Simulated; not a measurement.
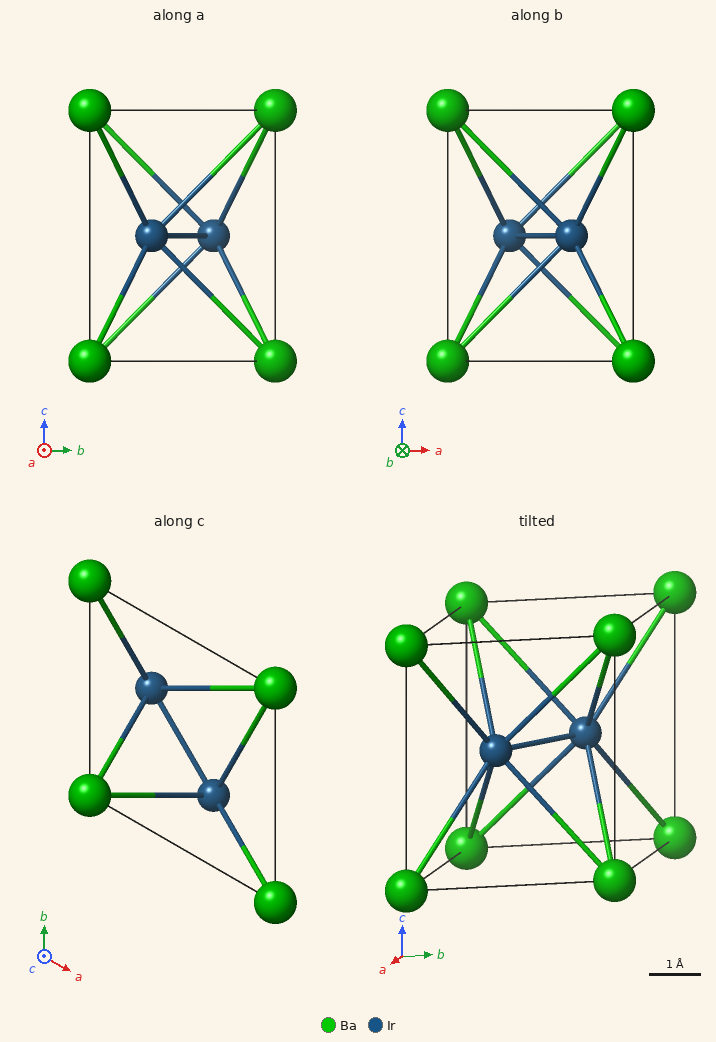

Ball-and-stick representation of a periodic structure, projected along the a axis, along the b axis, along the c axis and slightly off an axis. One conventional unit cell is outlined, and atoms on its boundary appear in each equivalent place.

Lattice parameters: a = 4.269 Å, b = 4.269 Å, c = 4.994 Å, α = 90.00°, β = 90.00°, γ = 120.00°. Put a along x and b in the xy plane.

### Put the structure into a POSCAR file.

```
Ba Ir
1.0
     4.269    0.000    0.000
    -2.135    3.697    0.000
     0.000    0.000    4.994
Ba Ir
1 2
Direct
  0.0000 0.0000 0.0000
  0.6667 0.3333 0.5000
  0.3333 0.6667 0.5000
```

Provenance: a structure type filled with these elements by a generator (whether the compound takes this form wasn't checked). Earlier steps of the study may have refined or changed the cell and positions. It was set up as input for a calculation with the program.

Time and hardware: the PBE phonon run behind this was stopped at its time limit after 8.3 min of wall time on one thread of Arm Neoverse V2, with a peak memory of 1.4 GiB. The host was shared, and the program was a development build.
